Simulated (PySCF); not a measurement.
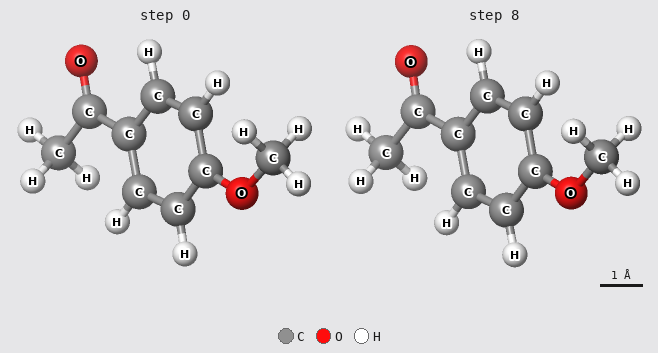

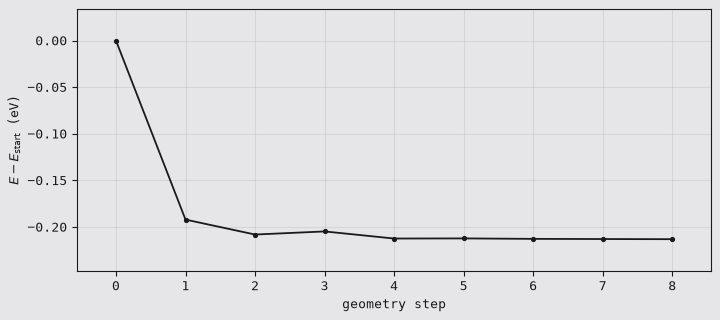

First and last geometry of a relaxation of C9H10O2, with the history of the run. The picture is a ball-and-stick view, seen from a free direction.

The start comes from GFN2-xTB. Its atoms were then displaced at random by about 0.01 Å.

Computed with PySCF 2.14.0, density-fitted response routines, PBE0-D3(BJ)/def2-SVP geometry optimisation, gas phase. 

Question: What do the curves and the structures tell?

Answer: It converged. The atom that moves furthest after the best rigid fit is an H atom (0.056 Å). By element the largest moves are H 0.056 Å, C 0.042 Å, O 0.034 Å. Near-neighbour distances that change, for instance: C–C 1.355 → 1.403 Å, C–H 1.061 → 1.097 Å, C–O 1.369 → 1.343 Å, C–H 1.130 → 1.104 Å. Bond angles that change, for instance: C–C–H 118.2° → 121.6°, C–C–H 121.3° → 118.2°, O–C–H 108.7° → 111.7°. The energy falls by 0.213 eV in 8 geometry steps. Cost: 4.2 min on 1 thread of Arm Neoverse V1, with other jobs on the host.
